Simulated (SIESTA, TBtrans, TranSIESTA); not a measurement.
# 11 atomic layers of AlAs(001), As-terminated, between Au(100) leads (relaxed at zero bias, lead layers held): electron transport, part 2 of 4

A study of how the conductance of 11 atomic layers of AlAs(001), As-terminated, between Au(100) leads (relaxed at zero bias, lead layers held) changes with the level of theory. The current runs along the third cell vector; the first and last atoms are layers of the leads.

SIESTA 5.4.2, TranSIESTA 5.4.2 and TBtrans 5.4.2; PBE, numerical atomic orbitals (DZP), PseudoDojo norm-conserving files converted to PSML; other levels are named step by step (the session's first sound run).

So far. Step 2 (Relaxation with the leads held): The path lists 7 of the run's 8 geometries; the energy of the last one is missing from the table. From the first geometry to the last the energy changes by -0.303 eV. Step 3 (One principal layer of the lead): SIESTA lists orbital radii in bohr. The longest on the lead's atoms, 6.13 bohr, is 3.24 Å, so two such orbitals overlap up to 6.49 Å; the nearest atoms of layers two apart are 10.63 Å apart.

**4. The junction at zero bias**

This step: PBE, numerical atomic orbitals (DZP), PseudoDojo norm-conserving files converted to PSML; open system by non-equilibrium Green functions (TranSIESTA 5.4.2).

System of this step: 11 atomic layers of AlAs(001), As-terminated, between Au(100) leads as built, then relaxed. The cell holds 37 atoms: 26 Au, 6 As and 5 Al. Its edges and angles: a = 4.170 Å, b = 4.170 Å, c = 42.175 Å, α = 90.0°, β = 90.0°, γ = 90.0°. Regions: left electrode layer, 8 atoms (8 Au); scattering region, 21 atoms (10 Au, 6 As and 5 Al); right electrode layer, 8 atoms (8 Au). The structure's axis is c.

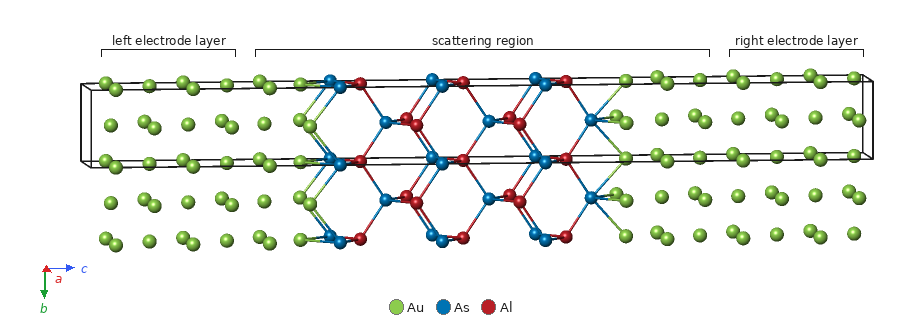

The cell of this step (gold green, arsenic blue, aluminium red). 1×2×1 cells are drawn. Some periodic images of atoms are drawn too.

Now the junction itself. A periodic cycle gives a start, then the density is found from Green functions with open boundaries, summed on a complex contour that starts below the deepest valence shell.

Contents of DEV.fdf:

```
SystemLabel DEV
NumberOfAtoms 37
NumberOfSpecies 3
%block ChemicalSpeciesLabel
  1 79 Au
  2 33 As
  3 13 Al
%endblock ChemicalSpeciesLabel
LatticeConstant 1.0 Ang
%block LatticeVectors
  4.170000 0.000000 0.000000
  0.000000 4.170000 0.000000
  0.000000 0.000000 42.174682
%endblock LatticeVectors
AtomicCoordinatesFormat Ang
%block AtomicCoordinatesAndAtomicSpecies
  0.000000 0.000000 1.042500 1
  2.085000 2.085000 1.042500 1
  2.085000 0.000000 3.127500 1
  0.000000 2.085000 3.127500 1
  0.000000 0.000000 5.212500 1
  2.085000 2.085000 5.212500 1
  2.085000 0.000000 7.297500 1
  0.000000 2.085000 7.297500 1
  0.000000 -0.000000 9.343906 1
  2.085000 2.085000 9.319956 1
  2.085000 0.000000 11.274620 1
  -0.000000 2.085000 11.517884 1
  0.000000 0.000000 13.143122 2
  2.085000 -0.000000 14.498365 3
  2.085000 2.085000 15.873513 2
  -0.000000 2.085000 17.262266 3
  -0.000000 0.000000 18.650981 2
  2.085000 0.000000 20.044933 3
  2.085000 2.085000 21.438688 2
  -0.000000 2.085000 22.827768 3
  0.000000 -0.000000 24.216376 2
  2.085000 0.000000 25.591867 3
  2.085000 2.085000 26.948639 2
  2.085000 0.000000 28.822918 1
  0.000000 2.085000 28.575672 1
  -0.000000 0.000000 30.782267 1
  2.085000 2.085000 30.759977 1
  2.085000 0.000000 32.820128 1
  0.000000 2.085000 32.825205 1
  0.000000 0.000000 34.877182 1
  2.085000 2.085000 34.877182 1
  2.085000 0.000000 36.962182 1
  0.000000 2.085000 36.962182 1
  0.000000 0.000000 39.047182 1
  2.085000 2.085000 39.047182 1
  2.085000 0.000000 41.132182 1
  0.000000 2.085000 41.132182 1
%endblock AtomicCoordinatesAndAtomicSpecies
XC.Functional GGA
XC.Authors PBE
PAO.BasisSize DZP
PAO.EnergyShift 0.01 Ry
PAO.SplitNorm 0.15
Mesh.Cutoff 300 Ry
ElectronicTemperature 300 K
Spin non-polarized
MaxSCFIterations 200
SCF.MustConverge true
SCF.DM.Tolerance 0.002
SCF.H.Tolerance 0.03 eV
TS.SCF.DM.Tolerance 0.0001
TS.SCF.H.Tolerance 2.205e-04 Ry
SCF.Mixer.Method Pulay
SCF.Mixer.Weight 0.05
SCF.Mixer.History 10
WriteMullikenPop 1
%block kgrid.MonkhorstPack
  6 0 0 0.0
  0 6 0 0.0
  0 0 2 0.0
%endblock kgrid.MonkhorstPack
%block TS.Elecs
  Left
  Right
%endblock TS.Elecs
%block TS.Elec.Left
  HS ELEC.TSHS
  DM-init bulk
  chemical-potential Left
  semi-inf-direction -A3
  electrode-position 1
  bulk true
  Eta 0.0001 eV
  Out-of-core true
  tbt.Out-of-core false
%endblock TS.Elec.Left
%block TS.Elec.Right
  HS ELEC.TSHS
  DM-init bulk
  chemical-potential Right
  semi-inf-direction +A3
  electrode-position end -1
  bulk true
  Eta 0.0001 eV
  Out-of-core true
  tbt.Out-of-core false
%endblock TS.Elec.Right
%block TS.ChemPots
  Left
  Right
%endblock TS.ChemPots
%block TS.ChemPot.Left
  mu V/2
  contour.eq
    begin
      C-Left
      T-Left
    end
%endblock TS.ChemPot.Left
%block TS.Contour.C-Left
  part circle
  from -130.0 eV + V/2 to -10 kT + V/2
  points 40
  method g-legendre
%endblock TS.Contour.C-Left
%block TS.Contour.T-Left
  part tail
  from prev to inf
  points 10
  method g-fermi
%endblock TS.Contour.T-Left
%block TS.ChemPot.Right
  mu -V/2
  contour.eq
    begin
      C-Right
      T-Right
    end
%endblock TS.ChemPot.Right
%block TS.Contour.C-Right
  part circle
  from -130.0 eV - V/2 to -10 kT - V/2
  points 40
  method g-legendre
%endblock TS.Contour.C-Right
%block TS.Contour.T-Right
  part tail
  from prev to inf
  points 10
  method g-fermi
%endblock TS.Contour.T-Right
TS.Elecs.Neglect.Principal true
TS.Contours.Eq.Pole 2.5 eV
%block TS.Contours.nEq
  neq
%endblock TS.Contours.nEq
%block TS.Contour.nEq.neq
  part line
  from -|V|/2 - 5 kT to |V|/2 + 5 kT
  delta 0.02 eV
  method mid-rule
%endblock TS.Contour.nEq.neq
Diag.ParallelOverK true
SaveElectrostaticPotential true
DM.UseSaveDM true
SolutionMethod transiesta
TS.Voltage 0 eV
TS.SCF.dQ.Converge false
TS.Contours.nEq.Eta 0.005 eV
```

On the command line:

```bash
$ OMP_NUM_THREADS=1 mpirun -n 4 siesta DEV.fdf > dzp.scf0.out
```

The log of the run:

```text
[set-up: chosen lines alone; mixer, timer, moment and ruler lines and repeats of a warning are left out throughout]
                           *  WELCOME TO SIESTA  *
reinit: Reading from file DEV.fdf
reinit: System Label: DEV
Semicore shell(s) with  8 electrons included in the valence for Au
Semicore shell(s) with 10 electrons included in the valence for As
# WARNING: This information might be incomplete!
siesta: System type = bulk
initatomlists: Number of atoms, orbitals, and projectors:     37   667   848
redata: Spin configuration                          = none
redata: Mesh Cutoff                                 =   300.0000 Ry
redata: Max. number of SCF Iter                     =      200
Total number of electrons:   599.000000
siesta: k-grid: Number of k-points = 46
Electrode: Left has very few k-points in the semi-infinite direction, at least 20 is recommended.
ts: Voltage                                         =    0.0000 Volts
ts: Electronic temperature                          =  300.000000 K
ts: Solution method                                 =    BTD
ts:           >> Electrodes <<
ts: >> Left
ts:   Semi-infinite direction for electrode         = negative wrt. E3
ts:   Chemical shift                                =    0.000000 eV
ts:   Electronic temperature                        =  300.000000 K
ts:   Bulk H, S in electrode region                 =    T
ts: >> Right
ts:   Semi-infinite direction for electrode         = positive wrt. E3
ts:   Chemical shift                                =    0.000000 eV
ts:   Electronic temperature                        =  300.000000 K
ts:   Bulk H, S in electrode region                 =    T
ts:            >> Residual contour <<
ts:    Number of poles                              =   16
ts:          >> Equilibrium contour <<
 Left principal cell is perfect!
 Right principal cell is perfect!
Attempting to read DM, EDM from TSDE file... Failed...
Attempting to read DM from file... Failed...
transiesta: Initialization run using siesta
InitMesh: MESH = 48 x 48 x 450 = 1036800
InitMesh: Mesh cutoff (required, used) =   300.000   314.647 Ry
[...]
iscf     Eharris(eV)        E_KS(eV)     FreeEng(eV)     dDmax    Ef(eV) dHmax(eV)
   scf:    1  -109869.076006  -118247.445831  -118247.545848  1.697456 -0.352120802.756725
   scf:    2   284633.558693      299.098648      299.054711 24.077779 16.348258**********
   scf:    3  -147017.738439  -117813.280198  -117813.313626 24.036248  0.587336826.877474
   scf:    4  -122662.433206  -122380.473511  -122380.496821  1.576080  0.124021 32.107613
   scf:    5  -122372.731138  -122385.039007  -122385.059173  0.209763 -0.006093 59.025783
   scf:    6  -122402.050293  -122397.849500  -122397.868022  0.089352 -0.069775 42.381775
   scf:    7  -122403.710457  -122400.839535  -122400.857773  0.033876 -0.162972 44.392084
   scf:    8  -122460.705672  -122435.463487  -122435.489108  0.325517 -1.293078 23.722770
   scf:    9  -122448.752874  -122444.110880  -122444.140427  0.175915 -1.917629  6.720285
   scf:   10  -122435.905955  -122442.444885  -122442.474066  0.126313 -2.343470 28.114225
   scf:   11  -122447.412116  -122445.853167  -122445.880697  0.040843 -2.246791  9.940377
   scf:   12  -122446.860456  -122446.557740  -122446.584936  0.018071 -2.244610  3.301671
   scf:   13  -122446.637382  -122446.633239  -122446.660975  0.008076 -2.255215  0.528524
   scf:   14  -122446.622995  -122446.636007  -122446.663765  0.009210 -2.248280  0.909564
   scf:   15  -122446.641074  -122446.638847  -122446.666550  0.002115 -2.251281  0.834879
   scf:   16  -122446.643726  -122446.643578  -122446.671384  0.003708 -2.267109  0.112610
   scf:   17  -122446.644222  -122446.644023  -122446.671892  0.001586 -2.266087  0.108505
   scf:   18  -122446.644268  -122446.644393  -122446.672379  0.003023 -2.278039  0.176291
   scf:   19  -122446.644088  -122446.644488  -122446.672474  0.001415 -2.279490  0.135126
   scf:   20  -122446.644564  -122446.644601  -122446.672613  0.000435 -2.279596  0.040075
   scf:   21  -122446.644662  -122446.644636  -122446.672654  0.000723 -2.281082  0.014250
SCF Convergence by DM+H criterion
max |DM_out - DM_in|         :     0.0007229976
max |H_out - H_in|      (eV) :     0.0142499379
SCF cycle converged after 21 iterations
[...]
*  WELCOME TO TRANSIESTA  *
[...]
transiesta: Initializing bulk DM in electrodes.
[...]
transiesta: Charge distribution, target =    599.00000
Total charge                  [Q]  :    599.00584
Device                        [D]  :    293.86435
Left                          [E1] :   150.85302
Left                 / device [C1] :     1.14039
Right                         [E2] :   150.85302
Right                / device [C2] :     1.14808
Other                         [O]  :      1.14698
Excess charge                [dQ]  :  5.83938E-03
ts-q:         D        E1        C1        E2        C2         dQ
ts-q:   294.126   150.853     1.443   150.853     1.371  0.793E+00
[...]
iscf     Eharris(eV)        E_KS(eV)     FreeEng(eV)     dDmax    Ef(eV) dHmax(eV)
ts-scf:    1  -142003.555119  -141998.574662  -141998.574662  0.167192 -2.281082 11.399647
ts-q:   294.598   150.853     1.124   150.853     1.317  0.892E+00
ts-scf:    2  -141941.649861  -141981.886292  -141981.886292  0.249037 -2.281082 36.707706
ts-q:   293.791   150.853     1.260   150.853     1.037 -0.589E-01
ts-scf:    3  -141965.587208  -141986.350133  -141986.350133  0.214437 -2.281082 15.148615
ts-q:   293.590   150.853     1.152   150.853     1.176 -0.229E+00
ts-scf:    4  -141988.700556  -141989.990836  -141989.990836  0.072572 -2.281082  5.202978
ts-q:   293.849   150.853     1.239   150.853     1.221  0.162E+00
ts-scf:    5  -141996.803653  -141993.846060  -141993.846060  0.064151 -2.281082  1.053082
ts-q:   293.843   150.853     1.193   150.853     1.178  0.667E-01
ts-scf:    6  -141990.877172  -141992.344091  -141992.344091  0.014143 -2.281082  1.444019
ts-q:   293.841   150.853     1.189   150.853     1.176  0.592E-01
ts-scf:    7  -141992.321768  -141992.341727  -141992.341727  0.007830 -2.281082  0.180232
ts-q:   293.830   150.853     1.166   150.853     1.167  0.157E-01
ts-scf:    8  -141991.374767  -141991.858295  -141991.858295  0.005430 -2.281082  0.407177
ts-q:   293.866   150.853     1.195   150.853     1.178  0.924E-01
ts-scf:    9  -141993.478418  -141992.683331  -141992.683331  0.012224 -2.281082  0.654635
ts-q:   293.850   150.853     1.171   150.853     1.166  0.403E-01
ts-scf:   10  -141991.465838  -141992.075290  -141992.075290  0.009974 -2.281082  0.296481
ts-q:   293.846   150.853     1.186   150.853     1.176  0.609E-01
ts-scf:   11  -141992.945742  -141992.514854  -141992.514854  0.005290 -2.281082  0.454990
ts-q:   293.845   150.853     1.174   150.853     1.168  0.403E-01
ts-scf:   12  -141991.993298  -141992.255081  -141992.255081  0.006716 -2.281082  0.104396
ts-q:   293.839   150.853     1.177   150.853     1.171  0.406E-01
ts-scf:   13  -141992.601979  -141992.428728  -141992.428728  0.000948 -2.281082  0.075134
ts-q:   293.842   150.853     1.176   150.853     1.170  0.405E-01
ts-scf:   14  -141992.407490  -141992.418148  -141992.418148  0.000865 -2.281082  0.018727
ts-q:   293.841   150.853     1.176   150.853     1.170  0.404E-01
ts-scf:   15  -141992.423764  -141992.420954  -141992.420954  0.000090 -2.281082  0.002905
SCF Convergence by DM+H criterion
max |DM_out - DM_in|         :     0.0000895078
max |H_out - H_in|      (eV) :     0.0029047456
     Q(TS) - Q(dev)          :     0.0403865172
SCF cycle converged after 15 iterations
[...]
siesta: E_KS(eV) =          -122446.7972
[...]
Max    1.609154    constrained
[...]
Max    1.609154    constrained
[...]
transiesta: Charge distribution, target =    599.00000
Total charge                  [Q]  :    599.04039
Device                        [D]  :    293.84136
Left                          [E1] :   150.85302
Left                 / device [C1] :     1.17641
Right                         [E2] :   150.85302
Right                / device [C2] :     1.16959
Other                         [O]  :      1.14698
Excess charge                [dQ]  :  4.03865E-02
[...]
siesta: Final energy (eV):
siesta:  Band Struct. =  -19217.264440
siesta:       Kinetic =   42616.776817
siesta:       Hartree =  260477.066451
siesta:         Edftu =       0.000000
siesta:       Eso     =       0.000000
siesta:    Ext. field =       0.000000
siesta:         Exch. =  -21154.563187
siesta:         Corr. =   -1289.852079
siesta:     Bulk bias =       0.000000
siesta:   Exch.-corr. =  -22444.415266
siesta:  Ion-electron = -566804.647852
siesta:       Ion-ion =  163708.422695
siesta:       Ekinion =       0.000000
siesta: D3 dispersion =       0.000000
siesta:         Total = -122446.797155
ts:         E-dN  =       0.000000
ts:     Band Stru =   -9016.028237
ts:       Kinetic =   24150.088265
ts:      Ion-elec = -567883.583099
ts:         Total = -141992.420954
siesta:         Fermi =      -2.281082
[...]
WARNING: BASIS_ENTHALPY and BASIS_HARRIS_ENTHALPY files are deprecated. They will be removed in future releases.
[...]
Job completed
Job completed
```

Wall time 7.7 min (4 MPI ranks of Arm Neoverse V2, shared host); peak memory 1.5 GiB.

Numbers from this step:

```
orbitals                         : 667
excess charge of the open region : 0.0404 e
```

The open region is not held to a fixed charge; it ends 0.040 electron over neutrality, which can shift levels.

**5. Transmission at zero bias**

This step: PBE, numerical atomic orbitals (DZP), PseudoDojo norm-conserving files converted to PSML; open system by non-equilibrium Green functions (TBtrans 5.4.2).

T(E) comes from the Green function of the saved Hamiltonian with both leads attached, energy by energy.

Contents of TBT.fdf:

```
TS.Voltage 0 eV
%block TBT.k
  12 0 0 0.0
  0 12 0 0.0
  0 0 1 0.0
%endblock TBT.k
%block TBT.Contour.line
  from -0.62 eV to 0.62 eV
  delta 0.04 eV
  method mid-rule
%endblock TBT.Contour.line
TBT.T.Bulk true
TBT.DOS.Gf true
TBT.T.Eig 0
TBT.Elecs.Eta 0.0001 eV
%include DEV.fdf
```

On the command line:

```bash
$ OMP_NUM_THREADS=1 mpirun -n 4 tbtrans TBT.fdf > dzp.tbt0.out
```

The log of the run:

```text
[set-up: chosen lines alone; mixer, timer, moment and ruler lines and repeats of a warning are left out throughout]
                           *  WELCOME TO TBtrans  *
reinit: Reading from file TBT.fdf
reinit: System Label: DEV
tbt: Number of transport k-points = 74
tbt: Electronic temperature (reference)             =  300.0000 K
tbt: No applied bias
tbt:           >> Electrodes <<
tbt: >> Left
tbt:   Chemical shift                               =    0.000000 eV
tbt:   Electronic temperature                       =  300.000000 K
tbt:   Electrode self-energy imaginary Eta          =  0.1000E-03 eV
tbt: >> Right
tbt:   Chemical shift                               =    0.000000 eV
tbt:   Electronic temperature                       =  300.000000 K
tbt:   Electrode self-energy imaginary Eta          =  0.1000E-03 eV
ts:              >> TBtrans contour <<
 Left principal cell is perfect!
 Right principal cell is perfect!
Region (21): [A]-device
  [ 9 -- 29 ]
  [ 1 -- 8 ]
  [ 9 -- 14 ]
  [ 30 -- 37 ]
  [ 24 -- 29 ]
Region (5): [TRI] device region
tbt: [memory] sum of electrode and sparse: 11.755 MB
tbt: Estimated file size of DEV.TBT.nc: 5.872 MB
[...]
Currents (ensure entire Fermi function window):
Left -> Right, V [V] / I [A]:  0.00000     V /  0.00000     A
Left -> Right, V [V] / P [W]:  0.00000     V /  0.00000     W
```

The job ended after 3.2 min (4 MPI ranks; peak memory 0.22 GiB).

This step gave:

```
transmission at the Fermi level : 0.006541
open channels of the lead       : 1.923
conductance                     : 0.007161 G₀
conductance per area            : 3.19e12 S/m²
```

One spin. The transmission by energy, zero at the Fermi level:

| energy (eV) | transmission |
| --- | --- |
| -0.600 | 0.00925 |
| -0.480 | 0.00900 |
| -0.320 | 0.0340 |
| -0.240 | 0.0262 |
| -0.200 | 0.0202 |
| -0.080 | 0.0101 |
| 0.000 | 0.00654 |
| 0.080 | 0.00835 |
| 0.200 | 0.00884 |
| 0.320 | 0.0137 |
| 0.480 | 0.0114 |
| 0.600 | 0.0157 |

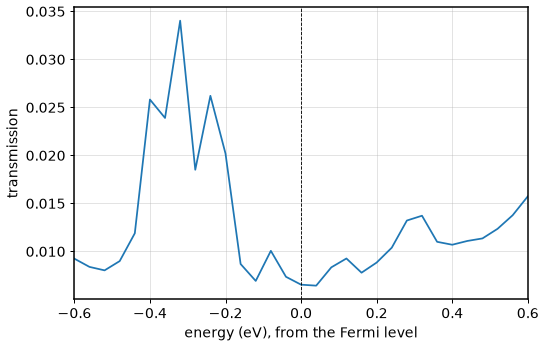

Transmission, plotted against energy.

At the mean Fermi level; k in fractions of b1, b2. Transmission by k, the first 40 of 74 rows:

| k1 | k2 | weight | t |
| --- | --- | --- | --- |
| -0.4167 | 0 | 0.01389 | 0.0331 |
| -0.3333 | 0 | 0.01389 | 0.02597 |
| -0.25 | 0 | 0.01389 | 0.02287 |
| -0.1667 | 0 | 0.01389 | 0.01075 |
| -0.08333 | 0 | 0.01389 | 0.02663 |
| 0 | 0 | 0.006944 | 0.1645 |
| 0.5 | 0 | 0.006944 | 0.03284 |
| -0.4167 | 0.08333 | 0.01389 | 0.004769 |
| -0.3333 | 0.08333 | 0.01389 | 0.003944 |
| -0.25 | 0.08333 | 0.01389 | 0.001715 |
| -0.1667 | 0.08333 | 0.01389 | 0.01116 |
| -0.08333 | 0.08333 | 0.01389 | 0.003518 |
| 0 | 0.08333 | 0.01389 | 0.0269 |
| 0.08333 | 0.08333 | 0.01389 | 0.003518 |
| 0.1667 | 0.08333 | 0.01389 | 0.01116 |
| 0.25 | 0.08333 | 0.01389 | 0.001715 |
| 0.3333 | 0.08333 | 0.01389 | 0.003944 |
| 0.4167 | 0.08333 | 0.01389 | 0.004769 |
| 0.5 | 0.08333 | 0.01389 | 0.004721 |
| -0.4167 | 0.1667 | 0.01389 | 2.18e-4 |
| -0.3333 | 0.1667 | 0.01389 | 2.69e-4 |
| -0.25 | 0.1667 | 0.01389 | 2.25e-4 |
| -0.1667 | 0.1667 | 0.01389 | 4.72e-4 |
| -0.08333 | 0.1667 | 0.01389 | 0.01015 |
| 0 | 0.1667 | 0.01389 | 0.01099 |
| 0.08333 | 0.1667 | 0.01389 | 0.01015 |
| 0.1667 | 0.1667 | 0.01389 | 4.72e-4 |
| 0.25 | 0.1667 | 0.01389 | 2.25e-4 |
| 0.3333 | 0.1667 | 0.01389 | 2.69e-4 |
| 0.4167 | 0.1667 | 0.01389 | 2.18e-4 |
| 0.5 | 0.1667 | 0.01389 | 4.93e-4 |
| -0.4167 | 0.25 | 0.01389 | 4.74e-4 |
| -0.3333 | 0.25 | 0.01389 | 1.92e-4 |
| -0.25 | 0.25 | 0.01389 | 1.73e-8 |
| -0.1667 | 0.25 | 0.01389 | 2.02e-4 |
| -0.08333 | 0.25 | 0.01389 | 0.00154 |
| 0 | 0.25 | 0.01389 | 0.02151 |
| 0.08333 | 0.25 | 0.01389 | 0.00154 |
| 0.1667 | 0.25 | 0.01389 | 2.02e-4 |
| 0.25 | 0.25 | 0.01389 | 1.73e-8 |

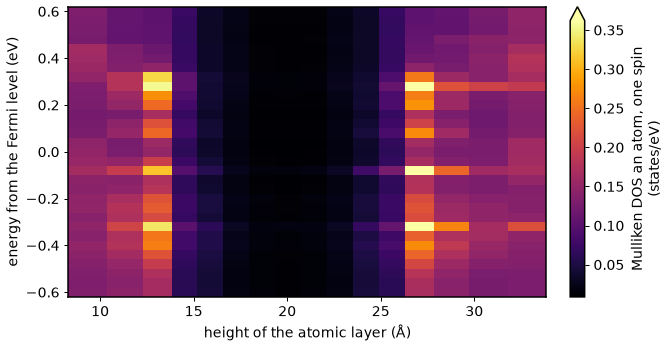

Mulliken DOS an atom, one spin over height of the atomic layer and energy from the Fermi level.

One spin. The open channels of the lead by energy, zero at the Fermi level:

| energy (eV) | open channels of the lead |
| --- | --- |
| -0.600 | 1.70 |
| -0.520 | 1.76 |
| -0.440 | 1.78 |
| -0.400 | 1.78 |
| -0.320 | 1.76 |
| -0.240 | 1.81 |
| -0.160 | 1.81 |
| -0.120 | 1.87 |
| -0.040 | 1.92 |
| 0.000 | 1.92 |
| 0.040 | 1.92 |
| 0.120 | 1.87 |
| 0.160 | 1.92 |
| 0.240 | 1.92 |
| 0.320 | 1.98 |
| 0.400 | 1.98 |
| 0.440 | 1.98 |
| 0.520 | 1.92 |
| 0.600 | 1.98 |

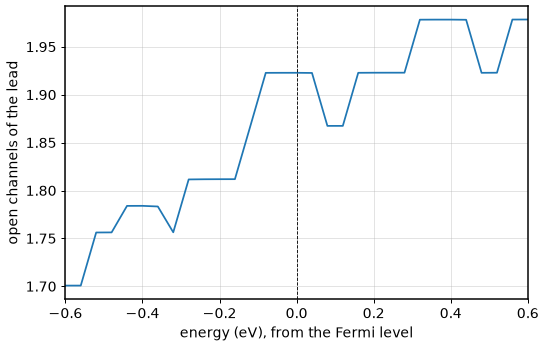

Open channels of the lead, plotted against energy.

One spin; device region. Table of density of states, device by energy, zero at the Fermi level; read off at these points:

| energy (eV) | density of states, device (states/eV) |
| --- | --- |
| -0.600 | 1.97 |
| -0.480 | 2.15 |
| -0.320 | 3.17 |
| -0.200 | 2.25 |
| -0.080 | 3.08 |
| 0.000 | 1.96 |
| 0.080 | 2.25 |
| 0.200 | 2.25 |
| 0.280 | 2.96 |
| 0.320 | 2.54 |
| 0.480 | 1.79 |
| 0.600 | 1.74 |

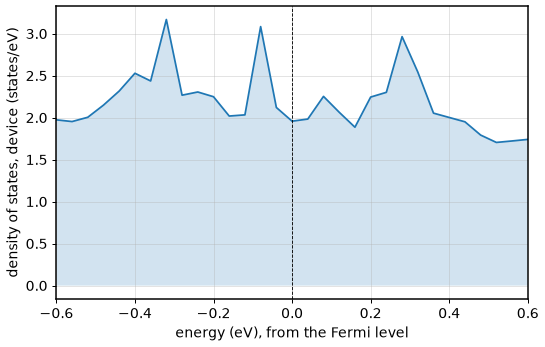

Density of states, device against energy.

The conductance is 0.00716 G0. By hand: With G0 = 2e²/h = 77.48 µS, G = 0.00716 × 77.48 µS = 0.555 µS, a resistance of 1.80 MΩ a cell. Per area that is a resistance of 0.313 Ω µm². The largest transmission lies at normal incidence, 0.16.

(Continued in part 3 of 4.)

[Logs are printed without paths, hosts, clocks, repeated set-up lines and the standing remarks that a program may print on its own settings, such as how far it seeks lower states.]

[Hosts, paths, dates, database ids (printed as entryN), source tags and the programs' standing remarks are cut or masked in the printed files.]

[The hand estimate by Mott's formula is printed only where it lies within 25 % of the full integral.]
